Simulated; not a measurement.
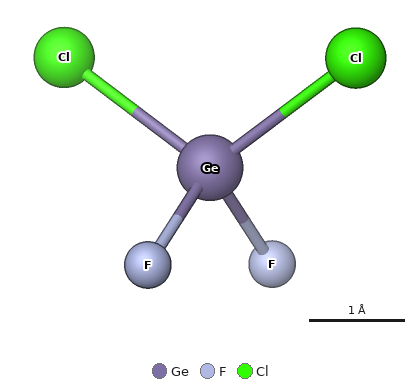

Fig. 1: The structure as given in the input (ball-and-stick view, seen at a tilt). Sticks mark near contacts. Bond lengths as drawn: Cl–Ge 2.10 Å and F–Ge 1.69 Å.

Molecular dynamics, with input and output: GeCl$_{2}$F$_{2}$ (part 1 of 2)

- system: GeCl$_{2}$F$_{2}$
- method: RHF/def2-SVP

One setting was made poor on purpose. It belongs to a series of runs on one base structure; here: dynamics from the start.

Input
```yaml
crystal:
  periodic: [false, false, false]
  atoms:
    - { symbol: Ge, position_ang: [-0.056322, 0.0, -0.039713] }
    - { symbol: F, position_ang: [-0.003485, 0.0, 1.650741] }
    - { symbol: F, position_ang: [1.555184, 0.0, -0.553008] }
    - { symbol: Cl, position_ang: [-1.001188, 1.75489, -0.70801] }
    - { symbol: Cl, position_ang: [-1.001188, -1.75489, -0.70801] }
basis:
  gaussian: { orbitals: def2-SVP }
hamiltonian:
  xc: hf
md:
  timestep: 6.0
  n_steps: 40
  ensemble: nve
  temperature: 2000.0
  initial_velocities: maxwell_boltzmann
  seed: 981726
```

Run as:
```bash
dft run input.yaml --threads 1 --pin off --max-ram 2048MiB --backend cpu --events-out ev --progress --plain --runs-dir out
```

What the program printed
```
Engine: dft, aarch64-unknown-linux-gnu
Functional definition: HF
  exchange = exact_x
  correlation = 0
948 factors; integrals over basis functions are off by at most 3.1e-4 eV
mean field evaluation 1: about -86874.7008 eV, gradient 3.8e1 eV
mean field evaluation 2: about -86874.7374 eV, gradient 3.8e1 eV
mean field evaluation 4: about -86877.5016 eV, gradient 2.0e0 eV
mean field evaluation 8: about -86877.5195 eV, gradient 9.5e-5 eV
mean field -86877.51950914 eV, -3192.6899542631 hartree, gradient 2.7e-5 eV, S^2 0.000000; 0 other end points of the search recorded, 0 dependent functions left out
the calculation of the forces begins
reference -86877.51950914 eV, -3192.6899542631 hartree; 42, 42 occupied and 54, 54 virtual orbitals, 948 factors
md step     0: t =     0.00 fs  T =  2000.0 K  F+E_penalty+E_count = -86877.51950914 eV  E_kin = 0.775560 eV  conserved = -86876.74394914 eV  (35 SCF iters)
these checks for a lower state are left out or cut short: starts, cluster_reference, orbital_swaps, neighbouring_geometries, increment
948 factors; integrals over basis functions are off by at most 2.8e-4 eV
mean field evaluation 16: about -86877.3325 eV, gradient 3.5e-4 eV
mean field -86877.33246510 eV, -3192.6830805215 hartree, gradient 4.1e-5 eV, S^2 0.000000; 0 other end points of the search recorded, 0 dependent functions left out
[... from here on the field's lines of each further geometry are left out, up to the last ...]
md step     1: t =     6.00 fs  T =  1586.0 K  F+E_penalty+E_count = -86877.33246510 eV  E_kin = 0.615021 eV  conserved = -86876.71744395 eV  (35 SCF iters)
md step     2: t =    12.00 fs  T =  1009.8 K  F+E_penalty+E_count = -86877.08946411 eV  E_kin = 0.391562 eV  conserved = -86876.69790229 eV  (35 SCF iters)
md step     3: t =    18.00 fs  T =   960.2 K  F+E_penalty+E_count = -86877.08352518 eV  E_kin = 0.372342 eV  conserved = -86876.71118299 eV  (35 SCF iters)
md step     4: t =    24.00 fs  T =   965.4 K  F+E_penalty+E_count = -86877.11303635 eV  E_kin = 0.374368 eV  conserved = -86876.73866855 eV  (35 SCF iters)
md step     5: t =    30.00 fs  T =   433.3 K  F+E_penalty+E_count = -86876.86502148 eV  E_kin = 0.168020 eV  conserved = -86876.69700170 eV  (34 SCF iters)
md step     6: t =    36.00 fs  T =   427.7 K  F+E_penalty+E_count = -86876.87634072 eV  E_kin = 0.165836 eV  conserved = -86876.71050449 eV  (34 SCF iters)
md step     7: t =    42.00 fs  T =   761.1 K  F+E_penalty+E_count = -86877.02715447 eV  E_kin = 0.295132 eV  conserved = -86876.73202281 eV  (35 SCF iters)
md step     8: t =    48.00 fs  T =   642.3 K  F+E_penalty+E_count = -86876.95687952 eV  E_kin = 0.249054 eV  conserved = -86876.70782582 eV  (35 SCF iters)
md step     9: t =    54.00 fs  T =   699.2 K  F+E_penalty+E_count = -86876.97074641 eV  E_kin = 0.271131 eV  conserved = -86876.69961500 eV  (36 SCF iters)
md step    10: t =    60.00 fs  T =  1241.2 K  F+E_penalty+E_count = -86877.19768331 eV  E_kin = 0.481319 eV  conserved = -86876.71636464 eV  (35 SCF iters)
md step    11: t =    66.00 fs  T =  1624.3 K  F+E_penalty+E_count = -86877.37366787 eV  E_kin = 0.629882 eV  conserved = -86876.74378562 eV  (33 SCF iters)
md step    12: t =    72.00 fs  T =  1252.9 K  F+E_penalty+E_count = -86877.18826048 eV  E_kin = 0.485833 eV  conserved = -86876.70242771 eV  (34 SCF iters)
md step    13: t =    78.00 fs  T =  1079.2 K  F+E_penalty+E_count = -86877.13691435 eV  E_kin = 0.418507 eV  conserved = -86876.71840768 eV  (34 SCF iters)
md step    14: t =    84.00 fs  T =   977.7 K  F+E_penalty+E_count = -86877.10539434 eV  E_kin = 0.379126 eV  conserved = -86876.72626793 eV  (34 SCF iters)
md step    15: t =    90.00 fs  T =   596.8 K  F+E_penalty+E_count = -86876.93235516 eV  E_kin = 0.231424 eV  conserved = -86876.70093103 eV  (35 SCF iters)
md step    16: t =    96.00 fs  T =   650.7 K  F+E_penalty+E_count = -86876.95336535 eV  E_kin = 0.252314 eV  conserved = -86876.70105146 eV  (35 SCF iters)
md step    17: t =   102.00 fs  T =  1150.6 K  F+E_penalty+E_count = -86877.17164182 eV  E_kin = 0.446190 eV  conserved = -86876.72545137 eV  (35 SCF iters)
md step    18: t =   108.00 fs  T =  1285.9 K  F+E_penalty+E_count = -86877.23189820 eV  E_kin = 0.498642 eV  conserved = -86876.73325623 eV  (34 SCF iters)
md step    19: t =   114.00 fs  T =  1100.5 K  F+E_penalty+E_count = -86877.11599733 eV  E_kin = 0.426748 eV  conserved = -86876.68924901 eV  (34 SCF iters)
md step    20: t =   120.00 fs  T =  1411.2 K  F+E_penalty+E_count = -86877.28039293 eV  E_kin = 0.547237 eV  conserved = -86876.73315632 eV  (36 SCF iters)
md step    21: t =   126.00 fs  T =  1392.9 K  F+E_penalty+E_count = -86877.26400312 eV  E_kin = 0.540141 eV  conserved = -86876.72386206 eV  (35 SCF iters)
md step    22: t =   132.00 fs  T =  1014.3 K  F+E_penalty+E_count = -86877.09898831 eV  E_kin = 0.393307 eV  conserved = -86876.70568169 eV  (36 SCF iters)
md step    23: t =   138.00 fs  T =   895.3 K  F+E_penalty+E_count = -86877.05482677 eV  E_kin = 0.347188 eV  conserved = -86876.70763866 eV  (35 SCF iters)
md step    24: t =   144.00 fs  T =   965.7 K  F+E_penalty+E_count = -86877.10255722 eV  E_kin = 0.374481 eV  conserved = -86876.72807584 eV  (35 SCF iters)
md step    25: t =   150.00 fs  T =   618.4 K  F+E_penalty+E_count = -86876.96331276 eV  E_kin = 0.239805 eV  conserved = -86876.72350768 eV  (34 SCF iters)
md step    26: t =   156.00 fs  T =   296.8 K  F+E_penalty+E_count = -86876.79972149 eV  E_kin = 0.115094 eV  conserved = -86876.68462749 eV  (34 SCF iters)
md step    27: t =   162.00 fs  T =   764.1 K  F+E_penalty+E_count = -86877.02420146 eV  E_kin = 0.296299 eV  conserved = -86876.72790251 eV  (33 SCF iters)
md step    28: t =   168.00 fs  T =  1067.8 K  F+E_penalty+E_count = -86877.13647467 eV  E_kin = 0.414091 eV  conserved = -86876.72238386 eV  (34 SCF iters)
md step    29: t =   174.00 fs  T =  1071.7 K  F+E_penalty+E_count = -86877.12465227 eV  E_kin = 0.415581 eV  conserved = -86876.70907083 eV  (35 SCF iters)
md step    30: t =   180.00 fs  T =  1223.1 K  F+E_penalty+E_count = -86877.18368579 eV  E_kin = 0.474276 eV  conserved = -86876.70940977 eV  (35 SCF iters)
md step    31: t =   186.00 fs  T =  1467.2 K  F+E_penalty+E_count = -86877.29766038 eV  E_kin = 0.568947 eV  conserved = -86876.72871307 eV  (35 SCF iters)
md step    32: t =   192.00 fs  T =  1287.0 K  F+E_penalty+E_count = -86877.21831398 eV  E_kin = 0.499079 eV  conserved = -86876.71923470 eV  (35 SCF iters)
md step    33: t =   198.00 fs  T =  1069.2 K  F+E_penalty+E_count = -86877.11752153 eV  E_kin = 0.414617 eV  conserved = -86876.70290502 eV  (34 SCF iters)
md step    34: t =   204.00 fs  T =  1135.6 K  F+E_penalty+E_count = -86877.16776863 eV  E_kin = 0.440366 eV  conserved = -86876.72740263 eV  (34 SCF iters)
md step    35: t =   210.00 fs  T =   881.1 K  F+E_penalty+E_count = -86877.05831565 eV  E_kin = 0.341687 eV  conserved = -86876.71662910 eV  (35 SCF iters)
md step    36: t =   216.00 fs  T =   532.8 K  F+E_penalty+E_count = -86876.90880903 eV  E_kin = 0.206609 eV  conserved = -86876.70220018 eV  (35 SCF iters)
md step    37: t =   222.00 fs  T =   578.6 K  F+E_penalty+E_count = -86876.93019966 eV  E_kin = 0.224365 eV  conserved = -86876.70583420 eV  (35 SCF iters)
md step    38: t =   228.00 fs  T =   837.3 K  F+E_penalty+E_count = -86877.05397289 eV  E_kin = 0.324707 eV  conserved = -86876.72926554 eV  (34 SCF iters)
md step    39: t =   234.00 fs  T =   833.6 K  F+E_penalty+E_count = -86877.02309218 eV  E_kin = 0.323260 eV  conserved = -86876.69983260 eV  (34 SCF iters)
the calculation of the forces begins
reference -86877.19460614 eV, -3192.6780142982 hartree; 42, 42 occupied and 54, 54 virtual orbitals, 948 factors
948 factors; integrals over basis functions are off by at most 3.8e-4 eV
mean field -86877.19460614 eV, -3192.6780142982 hartree, gradient 3.4e-5 eV, S^2 0.000000; 1 other end points of the search recorded, 0 dependent functions left out
the calculation of the forces begins
reference -86877.19460614 eV, -3192.6780142982 hartree; 42, 42 occupied and 54, 54 virtual orbitals, 948 factors
md step    40: t =   240.00 fs  T =  1225.7 K  F+E_penalty+E_count = -86877.19460614 eV  E_kin = 0.475320 eV  conserved = -86876.71928589 eV  (35 SCF iters)
```

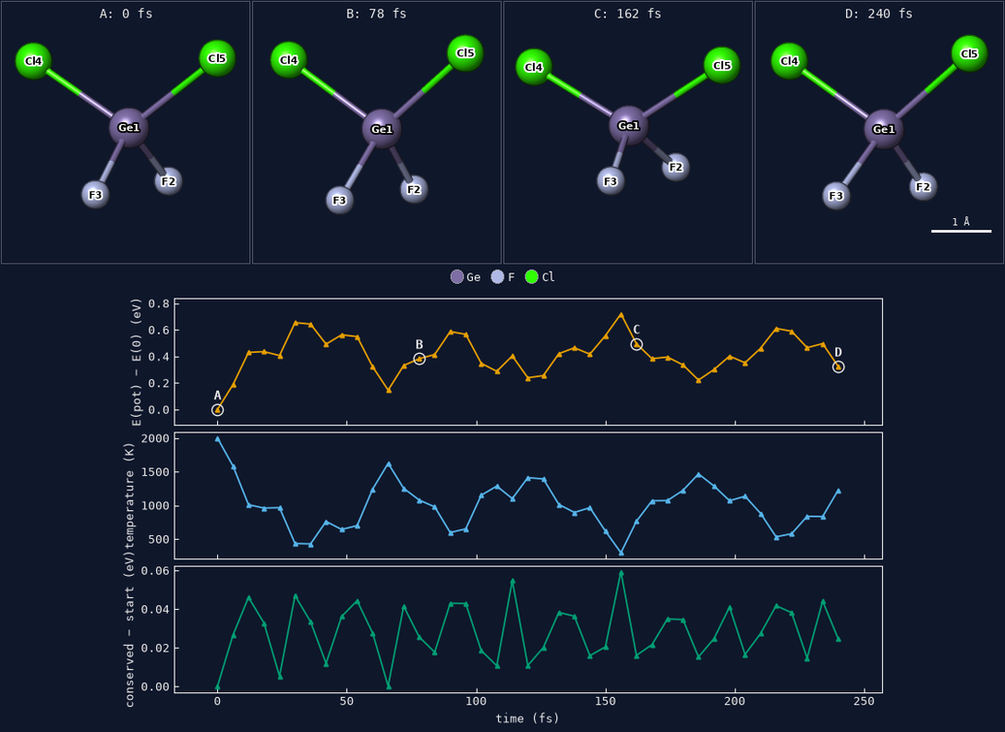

Fig. 2: Frames of the molecular dynamics (ball-and-stick, seen at a tilt) above the curves, on which the letters mark them. The trajectory kept here has 41 frames over 240 fs. The temperature starts at 2000 K, ranges from 297 to 2000 K and averages 980 K over the second half. The potential energy ends 0.325 eV above its first value. The conserved quantity stays within 0.059 eV. After an unweighted best fit of the last frame on the first, the root-mean-square displacement is 0.16 Å.

```
Total energy: -86877.19460614 eV, -3192.6780142982 hartree
Atom 0 at    -0.047100    -0.031124    -0.020095 Å, force    -0.978973     0.206234    -2.385949 eV/Å
Atom 1 at     0.151348    -0.088551     1.589518 Å, force    -0.082891    -0.187474     3.127167 eV/Å
Atom 2 at     1.526549     0.232707    -0.489665 Å, force     1.380059    -0.575173    -0.727201 eV/Å
Atom 3 at    -0.946821     1.686642    -0.767920 Å, force    -0.683017     0.708214    -0.032965 eV/Å
Atom 4 at    -1.142081    -1.700131    -0.689428 Å, force     0.364822    -0.151802     0.018948 eV/Å
Dipole moment:    -0.242253    -0.143497    -0.102670 e Å
```

Trajectory as extended XYZ (Å, eV, eV/Å), 41 frames, from step=0 to step=40
```
5
Properties=species:S:1:pos:R:3:forces:R:3 step=0 time_fs=0.0 energy=-86877.51951 temperature=2000.0
Ge   -0.0563    0.0000   -0.0397    0.0032   0.0000   0.0022
F    -0.0035    0.0000    1.6507   -0.0004   0.0000  -0.0027
F     1.5552    0.0000   -0.5530   -0.0026   0.0000   0.0005
Cl   -1.0012    1.7549   -0.7080   -0.0001  -0.0023   0.0000
Cl   -1.0012   -1.7549   -0.7080   -0.0001   0.0023   0.0000
5
Properties=species:S:1:pos:R:3:forces:R:3 step=1 time_fs=6.0 energy=-86877.33246 temperature=1586.0
Ge   -0.0483    0.0267   -0.0540    1.0716  -1.1919   2.6294
F    -0.0344   -0.0884    1.7188    0.1367   0.4582  -2.4428
F     1.5769   -0.0069   -0.5786   -0.5879   0.1449   0.3150
Cl   -1.0084    1.7065   -0.7264   -0.4116   1.0938  -0.2408
Cl   -1.0055   -1.7100   -0.6832   -0.2087  -0.5051  -0.2607
5
Properties=species:S:1:pos:R:3:forces:R:3 step=2 time_fs=12.0 energy=-86877.08946 temperature=1009.8
Ge   -0.0351    0.0476   -0.0557    1.4419  -2.1222   3.4642
F    -0.0628   -0.1684    1.7421    0.3480   0.9225  -3.0449
F     1.5878   -0.0112   -0.5983   -0.7115   0.2622   0.4723
Cl   -1.0197    1.6687   -0.7471   -0.7036   1.8705  -0.4114
Cl   -1.0118   -1.6701   -0.6609   -0.3747  -0.9330  -0.4802
5
Properties=species:S:1:pos:R:3:forces:R:3 step=3 time_fs=18.0 energy=-86877.08352 temperature=960.2
Ge   -0.0150    0.0584   -0.0408    0.7335  -2.1322   2.6627
F    -0.0849   -0.2315    1.7098    0.5623   1.1844  -2.1732
F     1.5857   -0.0107   -0.6095   -0.2982   0.3203   0.4508
Cl   -1.0379    1.6493   -0.7718   -0.5418   1.8097  -0.2781
Cl   -1.0219   -1.6393   -0.6433   -0.4557  -1.1822  -0.6622
5
Properties=species:S:1:pos:R:3:forces:R:3 step=4 time_fs=24.0 energy=-86877.11304 temperature=965.4
Ge    0.0085    0.0591   -0.0132   -0.6290  -1.2212  -0.1880
F    -0.0966   -0.2730    1.6378    0.6592   1.0159   0.5484
F     1.5782   -0.0044   -0.6124    0.3813   0.3235   0.3047
Cl   -1.0613    1.6477   -0.7993    0.0151   1.0909   0.1405
Cl   -1.0364   -1.6200   -0.6322   -0.4266  -1.2091  -0.8056
5
Properties=species:S:1:pos:R:3:forces:R:3 step=5 time_fs=30.0 energy=-86876.86502 temperature=433.3
Ge    0.0291    0.0538    0.0135   -1.6604   0.0171  -4.2578
F    -0.0964   -0.2959    1.5757    0.5344   0.3984   4.3189
F     1.5777    0.0079   -0.6097    0.8053   0.3000   0.1913
Cl   -1.0847    1.6567   -0.8254    0.5932   0.3087   0.5913
Cl   -1.0550   -1.6127   -0.6290   -0.2726  -1.0243  -0.8437
5
Properties=species:S:1:pos:R:3:forces:R:3 step=6 time_fs=36.0 energy=-86876.87634 temperature=427.7
Ge    0.0417    0.0487    0.0198   -2.2359   0.0922  -3.9922
F    -0.0863   -0.3115    1.5927    0.5764   0.5116   3.5491
F     1.5918    0.0257   -0.6036    0.6843   0.2551   0.2296
Cl   -1.1022    1.6688   -0.8457    0.9567  -0.2100   0.8802
Cl   -1.0764   -1.6153   -0.6341    0.0185  -0.6489  -0.6666
5
Properties=species:S:1:pos:R:3:forces:R:3 step=7 time_fs=42.0 energy=-86877.02715 temperature=761.1
Ge    0.0437    0.0440    0.0071   -2.1684  -0.6055  -0.6327
F    -0.0657   -0.3178    1.6745    0.6982   1.1491  -0.3883
F     1.6185    0.0481   -0.5932    0.0297   0.1766   0.4081
Cl   -1.1103    1.6788   -0.8573    1.1008  -0.4747   0.9873
Cl   -1.0975   -1.6244   -0.6457    0.3397  -0.2455  -0.3744
5
Properties=species:S:1:pos:R:3:forces:R:3 step=8 time_fs=48.0 energy=-86876.95688 temperature=642.3
Ge    0.0352    0.0364   -0.0087   -1.3847  -0.8340   1.2895
F    -0.0324   -0.3030    1.7493    0.5620   1.3259  -2.6935
F     1.6458    0.0737   -0.5754   -0.8092   0.0552   0.5775
Cl   -1.1077    1.6841   -0.8593    1.0766  -0.5606   0.9681
Cl   -1.1153   -1.6358   -0.6610    0.5553   0.0135  -0.1416
5
Properties=species:S:1:pos:R:3:forces:R:3 step=9 time_fs=54.0 energy=-86876.97075 temperature=699.2
Ge    0.0202    0.0248   -0.0183   -0.5362  -0.6401   1.8656
F     0.0113   -0.2640    1.7747    0.2808   1.1344  -3.2946
F     1.6582    0.1004   -0.5470   -1.3024  -0.0949   0.5697
Cl   -1.0945    1.6839   -0.8519    0.9187  -0.5048   0.8639
Cl   -1.1277   -1.6471   -0.6777    0.6392   0.1054  -0.0045
5
Properties=species:S:1:pos:R:3:forces:R:3 step=10 time_fs=60.0 energy=-86877.19768 temperature=1241.2
Ge    0.0026    0.0102   -0.0190   -0.0909  -0.2437   1.3927
F     0.0600   -0.2043    1.7400   -0.0238   0.7273  -2.4684
F     1.6468    0.1253   -0.5082   -1.1517  -0.2353   0.3224
Cl   -1.0723    1.6789   -0.8359    0.6464  -0.3207   0.6885
Cl   -1.1339   -1.6574   -0.6944    0.6200   0.0724   0.0647
5
Properties=species:S:1:pos:R:3:forces:R:3 step=11 time_fs=66.0 energy=-86877.37367 temperature=1624.3
Ge   -0.0155   -0.0056   -0.0130   -0.2833   0.1726  -0.6645
F     0.1083   -0.1313    1.6601   -0.2072   0.1959   0.2978
F     1.6144    0.1459   -0.4635   -0.3136  -0.3248  -0.1674
Cl   -1.0438    1.6706   -0.8132    0.2698  -0.0076   0.4361
Cl   -1.1339   -1.6669   -0.7104    0.5343  -0.0361   0.0980
```

The run behind this (5 atoms in its input) took 83 s of wall time on one thread of Arm Neoverse V2, with a peak memory of 0.2 GiB. The host was shared, so the time is rough. The program was a development build.
